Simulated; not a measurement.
**Run report: CuNH₃F, geometry relaxation**

System: CuNH₃F (Cu(NH3)F).
Method: RKS PBE0-D4/def2-TZVP.

Figures and captions count atoms from 1; the log counts them from 0 in places.

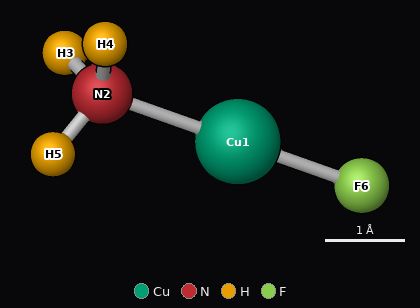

Figure 1. The structure as given in the input (ball-and-stick view, seen at a tilt; atoms are numbered from 1 in the order of the input). Sticks mark near contacts. Bond lengths as drawn: Cu–F 1.75 Å, Cu–N 1.91 Å and H–N 1.03 Å.

The input
```yaml
crystal:
  periodic: [false, false, false]
  atoms:
    - { symbol: Cu, position_ang: [-0.006178, 0.003028, -1.180583] }
    - { symbol: "N", position_ang: [0.00366, -0.001833, 0.733265] }
    - { symbol: H, position_ang: [-0.404315, 0.859284, 1.129939] }
    - { symbol: H, position_ang: [0.957486, -0.078726, 1.119955] }
    - { symbol: H, position_ang: [-0.535662, -0.789204, 1.126297] }
    - { symbol: F, position_ang: [-0.014991, 0.007451, -2.928863] }
basis:
  gaussian: { orbitals: def2-TZVP }
hamiltonian:
  xc: pbe0
  dispersion: d4
output:
  forces: true
relax:
  f_tol: 0.003
  max_steps: 120
```

Machine: 1 thread of Intel Xeon @ 2.80GHz (Skylake/Cascade Lake), 24 GiB of memory available, shared host.

Launch command:
```bash
dft run input.yaml --threads 1 --pin off --max-ram 2560MiB --backend cpu --events-out ev --progress --plain --runs-dir out
```

The program's output
```
The last accepted step is kept in [file] (removed where the run ends without a failure and the disk answers)
Engine: dft, x86_64-unknown-linux-gnu
Functional definition: PBE0
  parameter a = 0.25
  parameter kappa = 0.804
  parameter beta = 0.06672455060314922
  exchange = (1 - a)*pbe_x(kappa = kappa, mu = beta*pi^2/3) + a*exact_x
  correlation = pbe_c(beta = beta)
985 factors; their error is unknown
mean field evaluation 1: about -48880.0929 eV, gradient 8.2e1 eV
mean field evaluation 2: about -48701.6560 eV, gradient 4.1e2 eV
mean field evaluation 4: about -48888.8000 eV, gradient 2.1e1 eV
mean field evaluation 8: about -48889.1669 eV, gradient 6.3e-2 eV
mean field evaluation 16: about -48889.2103 eV, gradient 5.2e-5 eV
mean field -48889.21032786 eV, -1796.6453412519 hartree, gradient 5.2e-5 eV, S^2 0.000000; 0 other end points of the search recorded, 0 dependent functions left out
the calculation of the forces begins
reference -48889.21036175 eV, -1796.6453424974 hartree; 24, 24 occupied and 101, 101 virtual orbitals, 985 factors
relax step   1: F+E_penalty+E_count = -48889.26742397 eV  Δ(F+E_penalty+E_count) = +0.000e0 eV  max|allowed force component| = 7.959e-1 eV/Å  Δτ_max = 0.0000 Å  (27 SCF iters, accepted)
these checks for a lower state are left out or cut short: starts, cluster_reference, orbital_swaps, neighbouring_geometries, increment
985 factors; their error is unknown
mean field -48889.22727825 eV, -1796.6459641672 hartree, gradient 2.6e-5 eV, S^2 0.000000; 0 other end points of the search recorded, 0 dependent functions left out
the calculation of the forces begins
reference -48889.22731209 eV, -1796.6459654107 hartree; 24, 24 occupied and 101, 101 virtual orbitals, 985 factors
relax step   2: F+E_penalty+E_count = -48889.28439500 eV  Δ(F+E_penalty+E_count) = -1.697e-2 eV  max|allowed force component| = 3.104e-1 eV/Å  Δτ_max = 0.0104 Å  (33 SCF iters, accepted)
these checks for a lower state are left out or cut short: starts, cluster_reference, orbital_swaps, neighbouring_geometries, increment
985 factors; their error is unknown
mean field -48889.22982403 eV, -1796.6460577228 hartree, gradient 2.5e-5 eV, S^2 0.000000; 0 other end points of the search recorded, 0 dependent functions left out
the calculation of the forces begins
reference -48889.22985781 eV, -1796.6460589645 hartree; 24, 24 occupied and 101, 101 virtual orbitals, 985 factors
relax step   3: F+E_penalty+E_count = -48889.28693737 eV  Δ(F+E_penalty+E_count) = -2.542e-3 eV  max|allowed force component| = 5.392e-2 eV/Å  Δτ_max = 0.0061 Å  (34 SCF iters, accepted)
these checks for a lower state are left out or cut short: starts, cluster_reference, orbital_swaps, neighbouring_geometries, increment
985 factors; their error is unknown
mean field evaluation 32: about -48889.1866 eV, gradient 2.6e-4 eV
mean field -48889.23009950 eV, -1796.6460678461 hartree, gradient 2.5e-5 eV, S^2 0.000000; 0 other end points of the search recorded, 0 dependent functions left out
the calculation of the forces begins
reference -48889.23013327 eV, -1796.6460690872 hartree; 24, 24 occupied and 101, 101 virtual orbitals, 985 factors
relax step   4: F+E_penalty+E_count = -48889.28718944 eV  Δ(F+E_penalty+E_count) = -2.521e-4 eV  max|allowed force component| = 1.815e-2 eV/Å  Δτ_max = 0.0035 Å  (34 SCF iters, accepted)
these checks for a lower state are left out or cut short: starts, cluster_reference, orbital_swaps, neighbouring_geometries, increment
985 factors; their error is unknown
mean field -48889.23010121 eV, -1796.6460679093 hartree, gradient 4.6e-5 eV, S^2 0.000000; 0 other end points of the search recorded, 0 dependent functions left out
the calculation of the forces begins
reference -48889.23013498 eV, -1796.6460691503 hartree; 24, 24 occupied and 101, 101 virtual orbitals, 985 factors
relax step   5: F+E_penalty+E_count = -48889.28719676 eV  Δ(F+E_penalty+E_count) = -7.319e-6 eV  max|allowed force component| = 5.423e-4 eV/Å  Δτ_max = 0.0005 Å  (20 SCF iters, accepted)
```

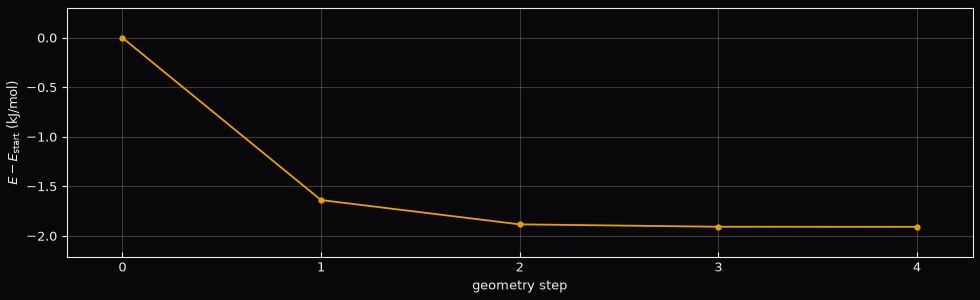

Figure 2. Progress of the relaxation, step by step (the first geometry is step 0 here and step 1 in the log).

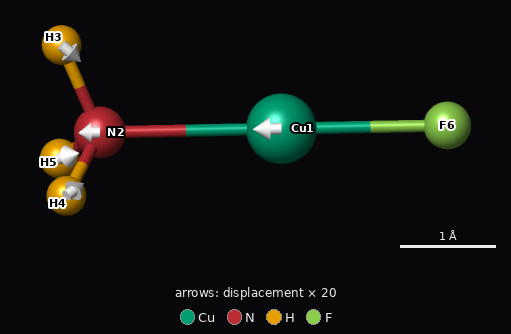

Figure 3. The starting structure with the displacements as white arrows, magnified 20 times (ball-and-stick view, seen at a tilt). The two geometries are laid on each other by the best rigid fit. The energy falls by 1.91 kJ/mol in 4 geometry steps. The largest force component goes from 0.8 to 0.00054 eV/Å. Cu1 moves most after the best rigid fit: 0.015 Å. By element the largest moves are Cu 0.015 Å, H 0.014 Å, N 0.011 Å, F 0.003 Å. Among the contacts that change: N2–H3 1.032 → 1.015 Å, Cu1–F6 1.748 → 1.761 Å. (Atoms are counted from 1 in the order of the input.)

```
985 factors; their error is unknown
mean field -48889.23010121 eV, -1796.6460679093 hartree, gradient 4.6e-5 eV, S^2 0.000000; 1 other end points of the search recorded, 0 dependent functions left out
the calculation of the forces begins
reference -48889.23013498 eV, -1796.6460691503 hartree; 24, 24 occupied and 101, 101 virtual orbitals, 985 factors
Total energy: -48889.28723053 eV, -1796.6481673728 hartree
Atom 0 at    -0.006036     0.002981    -1.165260 Å, force     0.000012     0.000003     0.000224 eV/Å
Atom 1 at     0.003850    -0.001903     0.744759 Å, force     0.000006    -0.000005    -0.000542 eV/Å
Atom 2 at    -0.400358     0.850785     1.119751 Å, force    -0.000071     0.000140    -0.000073 eV/Å
Atom 3 at     0.948106    -0.077939     1.110381 Å, force     0.000152    -0.000011    -0.000065 eV/Å
Atom 4 at    -0.530432    -0.781404     1.116244 Å, force    -0.000093    -0.000126    -0.000069 eV/Å
Atom 5 at    -0.015130     0.007480    -2.925864 Å, force    -0.000006    -0.000002     0.000525 eV/Å
Dipole moment:     0.009352    -0.004624     1.808334 e Å
```

Trajectory as extended XYZ (Å, eV, eV/Å), 5 frames, from step=1 to step=5
```
6
Properties=species:S:1:pos:R:3:forces:R:3 step=1 energy=-48889.26742
Cu   -0.0062    0.0030   -1.1806    0.0014  -0.0007   0.3445
N     0.0037   -0.0018    0.7333    0.0041  -0.0021   0.7959
H    -0.4043    0.8593    1.1299    0.2543  -0.5381  -0.2971
H     0.9575   -0.0787    1.1200   -0.5945   0.0482  -0.2897
H    -0.5357   -0.7892    1.1263    0.3360   0.4921  -0.2946
F    -0.0150    0.0075   -2.9289   -0.0013   0.0006  -0.2589
6
Properties=species:S:1:pos:R:3:forces:R:3 step=2 energy=-48889.28440
Cu   -0.0061    0.0030   -1.1736    0.0008  -0.0004   0.1865
N     0.0037   -0.0019    0.7373    0.0019  -0.0010   0.3104
H    -0.4003    0.8508    1.1255    0.0638  -0.1353  -0.1157
H     0.9481   -0.0780    1.1158   -0.1500   0.0123  -0.1137
H    -0.5304   -0.7814    1.1219    0.0843   0.1240  -0.1150
F    -0.0150    0.0075   -2.9269   -0.0008   0.0004  -0.1527
6
Properties=species:S:1:pos:R:3:forces:R:3 step=3 energy=-48889.28694
Cu   -0.0061    0.0030   -1.1675    0.0002  -0.0001   0.0380
N     0.0038   -0.0019    0.7417    0.0005  -0.0002   0.0539
H    -0.3994    0.8488    1.1217   -0.0122   0.0255  -0.0175
H     0.9460   -0.0778    1.1122    0.0279  -0.0022  -0.0176
H    -0.5292   -0.7796    1.1182   -0.0161  -0.0232  -0.0176
F    -0.0151    0.0075   -2.9262   -0.0002   0.0001  -0.0391
6
Properties=species:S:1:pos:R:3:forces:R:3 step=4 energy=-48889.28719
Cu   -0.0060    0.0030   -1.1658    0.0001   0.0000   0.0182
N     0.0038   -0.0019    0.7452   -0.0002   0.0001  -0.0153
H    -0.4004    0.8508    1.1199   -0.0009   0.0019   0.0016
H     0.9481   -0.0779    1.1104    0.0022  -0.0002   0.0017
H    -0.5305   -0.7814    1.1163   -0.0012  -0.0018   0.0016
F    -0.0151    0.0075   -2.9260    0.0000   0.0000  -0.0077
6
Properties=species:S:1:pos:R:3:forces:R:3 step=5 energy=-48889.28720
Cu   -0.0060    0.0030   -1.1653    0.0000   0.0000   0.0002
N     0.0039   -0.0019    0.7448    0.0000   0.0000  -0.0005
H    -0.4004    0.8508    1.1198   -0.0001   0.0001  -0.0001
H     0.9481   -0.0779    1.1104    0.0002   0.0000  -0.0001
H    -0.5304   -0.7814    1.1162   -0.0001  -0.0001  -0.0001
F    -0.0151    0.0075   -2.9259    0.0000   0.0000   0.0005
```

Summary

```csv
quantity,value
outcome,converged
total energy,−48889.2872 eV
mean-field energy,−48889.2301 eV
largest force (length of the vector) at the end,0.001 eV/Å
wall time,24 s
peak memory,0.26 GiB
```
